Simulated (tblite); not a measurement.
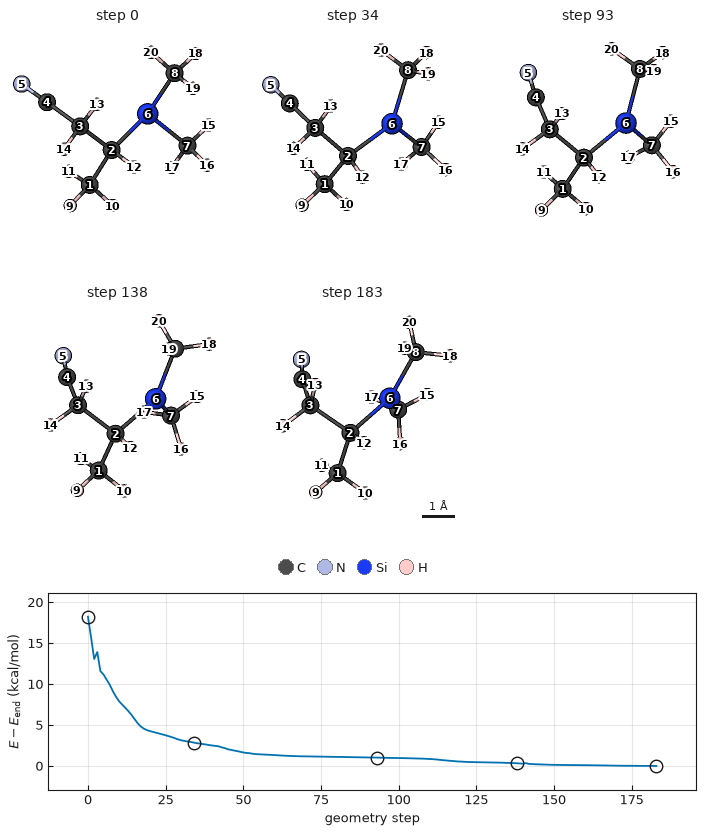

Frames of a relaxation of C6H12NSi (charge +1), marked on the history of the run. Style: ball-and-stick. Shown at a tilt.

These are results of GFN2-xTB geometry optimisation, gas phase (tblite), not measurements. 

Q: What happens along the run?

A: After 183 geometry steps the energy has fallen by 18.2 kcal/mol. The atom that moves furthest after the best rigid fit is H17 (1.88 Å). Largest moves by element: H 1.88 Å, N 1.71 Å, C 0.95 Å, Si 0.58 Å. Some distances before and after: C4–Si6 3.403 → 2.812 Å, C3–C4 1.487 → 1.437 Å, C2–C3 1.528 → 1.552 Å, Si6–C7 1.858 → 1.879 Å. Bond angles that change, for instance: C7–Si6–C8 111.0° → 122.9°, C3–C4–N5 179.0° → 171.0°, C2–Si6–C7 111.0° → 119.0°. Among other motions, groups turn about C2–C3 by about 25°. Cost: 1.6 s on 1 thread of Arm Neoverse V1, with other jobs on the host. From step 0 to 34: Si6 moves most (0.61 Å), energy −15.4 kcal/mol. From step 34 to 93: N5 moves most (0.81 Å), energy −1.83 kcal/mol. From step 93 to 138: H18 moves most (0.94 Å), energy −0.69 kcal/mol. From step 138 to 183: H16 moves most (0.54 Å), energy −0.33 kcal/mol.
